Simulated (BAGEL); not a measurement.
# MgH2 (SMILES [H][Mg][H]) at FCI/STO-3G (density fitting with qzvpp-jkfit)

Aim: the vertical ionisation energy of MgH2 at FCI/STO-3G (density fitting with qzvpp-jkfit), from 2 runs. 

The results are computed with BAGEL 1.2.2.

3 further runs of the same task are left out: 3 set aside as unsound or not needed. Runs told in other sessions of the task aren't counted.

## Step 1: Starting point

The species is MgH2 (3 atoms), meant as a singlet with charge 0. SMILES: `[H][Mg][H]`. The shape comes from GFN2-xTB, which is rough for such elements, and wasn't checked as a minimum.

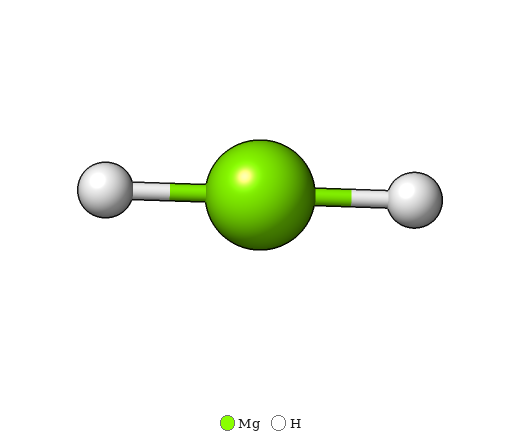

The structure, seen from a chosen angle (magnesium green, hydrogen white).

## Step 2: A single-point energy at FCI/STO-3G (density fitting with qzvpp-jkfit)

job.json

```json
{ "bagel": [

{
  "title": "molecule",
  "basis": "sto-3g",
  "df_basis": "qzvpp-jkfit",
  "angstrom": true,
  "geometry": [
    { "atom": "Mg", "xyz": [    0.000850,    0.000480,    0.000960 ] },
    { "atom": "H", "xyz": [   -0.017730,   -0.021700,    1.630720 ] },
    { "atom": "H", "xyz": [    0.016880,    0.021220,   -1.631680 ] }
  ]
},
{ "title": "hf" },
{ "title": "fci", "nstate": 1, "ncore": 1 }

]}
```

Command:

```sh
$ BAGEL_NUM_THREADS=1 BAGEL job.json > job.out
```

The program printed:

```text
* using 1 threads per process

  ===============================================================
  ===============================================================

  *** Geometry ***

  { "atom" : "Mg", "xyz" : [      0.001606,      0.000907,      0.001814 ] },
  { "atom" : "H", "xyz" : [     -0.033505,     -0.041007,      3.081614 ] },
  { "atom" : "H", "xyz" : [      0.031899,      0.040100,     -3.083428 ] },

  Number of auxiliary basis functions:      148

  Since a DF basis is specified, we compute 2- and 3-index integrals:
    o Being stored without compression. Storage requirement is 0.000 GB

  Number of basis functions:       11
  Number of electrons      :       14

    * METHOD: MOLECULE                             0.02

  *** RHF ***

  === Nuclear Repulsion ===
     7.9469070753

      * DIIS with orbital gradients will be used.

  === RHF iteration (sto-3g) ===
      0       -198.18804493          0.02097881           0.00
      1       -198.21166702          0.00450225           0.00
      2       -198.21307463          0.00090627           0.00
      3       -198.21313187          0.00003826           0.00
      4       -198.21313193          0.00000167           0.00
      5       -198.21313193          0.00000036           0.00
      6       -198.21313193          0.00000001           0.00
    * SCF iteration converged.

    * Permanent dipole moment:
           (   -0.002620,    -0.001482,    -0.002684) a.u.

    * METHOD: HF                                   0.02

  ---------------------------
        FCI calculation
  ---------------------------

  Performs exactly the same way as Knowles & Handy 1984 CPL

  o alpha-beta strings
      length:           420
  o size of the space
      determinant space:  44100
      spin-adapted space: 13860

  o single displacement lists (alpha)
      length:          6300
  o single displacement lists (beta)
      length:          6300

     guess   0:   closed 111111....           open ..........

  === FCI iteration ===

      0  0      -198.21313193     1.79e-03      0.05
      1  0      -198.26214831     5.94e-04      0.04
      2  0      -198.26595687     1.70e-04      0.04
      3  0      -198.26623310     5.60e-05      0.04
      4  0      -198.26626696     1.84e-05      0.04
      5  0      -198.26627050     4.79e-06      0.04
      6  0      -198.26627067     1.05e-06      0.04
      7  0      -198.26627067     2.31e-07      0.04
      8  0      -198.26627067     4.03e-08      0.04
      9  0      -198.26627067     1.15e-08      0.04
     10  0      -198.26627067     2.46e-09      0.04
     11  0      -198.26627067     5.64e-10      0.05
     12  0      -198.26627067     1.09e-10      0.04
     13  0 *    -198.26627067     1.76e-11      0.04

     * ci vector, state   0, <S^2> = 0.0000
       222222....     0.9822328418
       22222.2...    -0.1010307670
       2222.22...    -0.0698391285
       2222baa..b    -0.0553229419
       2222abb..a    -0.0553229419

    * METHOD: FCI                                  0.63

  ===============================================================
```

Wall time 0.83 s (1 thread of Arm Neoverse V2, shared host).

## Step 3: The doublet cation

fci.json

```json
{ "bagel": [

{
  "title": "molecule",
  "basis": "sto-3g",
  "df_basis": "qzvpp-jkfit",
  "angstrom": true,
  "geometry": [
    { "atom": "Mg", "xyz": [       0.000850,       0.000480,       0.000960 ] },
    { "atom": "H", "xyz": [      -0.017730,      -0.021700,       1.630720 ] },
    { "atom": "H", "xyz": [       0.016880,       0.021220,      -1.631680 ] }
  ]
},

{ "title": "hf", "charge": 2 },

{ "title": "fci", "nstate": 1, "charge": 1, "ncore": 1, "nspin": 1 }

]}
```

Command:

```sh
$ BAGEL_NUM_THREADS=1 BAGEL fci.json > fci.out
```

The program printed:

```text
* using 1 threads per process

  ===============================================================
  ===============================================================

  *** Geometry ***

  { "atom" : "Mg", "xyz" : [      0.001606,      0.000907,      0.001814 ] },
  { "atom" : "H", "xyz" : [     -0.033505,     -0.041007,      3.081614 ] },
  { "atom" : "H", "xyz" : [      0.031899,      0.040100,     -3.083428 ] },

  Number of auxiliary basis functions:      148

  Since a DF basis is specified, we compute 2- and 3-index integrals:
    o Being stored without compression. Storage requirement is 0.000 GB

  Number of basis functions:       11
  Number of electrons      :       14

    * METHOD: MOLECULE                             0.02

  *** RHF ***

  === Nuclear Repulsion ===
     7.9469070753

      * DIIS with orbital gradients will be used.

  === RHF iteration (sto-3g) ===
      0       -197.26502087          0.02834972           0.00
      1       -197.28087690          0.00301463           0.00
      2       -197.28148871          0.00076734           0.00
      3       -197.28150496          0.00010265           0.00
      4       -197.28150528          0.00003613           0.00
      5       -197.28150533          0.00000125           0.00
      6       -197.28150533          0.00000010           0.00
      7       -197.28150533          0.00000001           0.00
    * SCF iteration converged.

    * Permanent dipole moment:
           (    0.000024,    -0.000046,     0.008405) a.u.

    * METHOD: HF                                   0.02

  ---------------------------
        FCI calculation
  ---------------------------

  Performs exactly the same way as Knowles & Handy 1984 CPL

  o alpha-beta strings
      length:           462
  o size of the space
      determinant space:  52920
      spin-adapted space: 27720

  o single displacement lists (alpha)
      length:          6300
  o single displacement lists (beta)
      length:          7560

     guess   0:   closed 11111.....           open .....1....

  === FCI iteration ===

      0  0      -197.96239415     1.63e-03      0.06
      1  0      -198.02762131     6.19e-04      0.05
      2  0      -198.03492023     1.84e-04      0.05
      3  0      -198.03535373     4.78e-05      0.05
      4  0      -198.03537841     1.56e-05      0.05
      5  0      -198.03538089     4.66e-06      0.06
      6  0      -198.03538106     9.96e-07      0.05
      7  0      -198.03538107     2.46e-07      0.05
      8  0      -198.03538107     1.71e-07      0.05
      9  0      -198.03538107     1.31e-07      0.06
     10  0      -198.03538107     3.57e-08      0.06
     11  0      -198.03538107     7.00e-09      0.05
     12  0      -198.03538107     1.52e-09      0.05
     13  0      -198.03538107     3.06e-10      0.05
     14  0 *    -198.03538107     7.06e-11      0.05

     * ci vector, state   0, <S^2> = 0.7500
       22222a....     0.9591405598
       2222aba...    -0.1846033453
       2222aab...    -0.1364787086
       2222.a2...     0.1115590147

    * METHOD: FCI                                  0.83

  ===============================================================
```

It took 1 s on 1 thread of Arm Neoverse V2, shared host.

## Step 4: Results

At FCI/STO-3G (density fitting with qzvpp-jkfit), 1 core orbital frozen:

| quantity | value |
| --- | --- |
| singlet MgH2: total energy | -198.26627 Eh |
| doublet cation: total energy | -198.03538 Eh |
| vertical ionisation energy (to the doublet cation) | 6.283 eV |

**Reading.** The vertical ionisation energy comes to 6.28 eV (606 kJ/mol). In a minimal basis such a difference can be off by several eV, whatever the method.
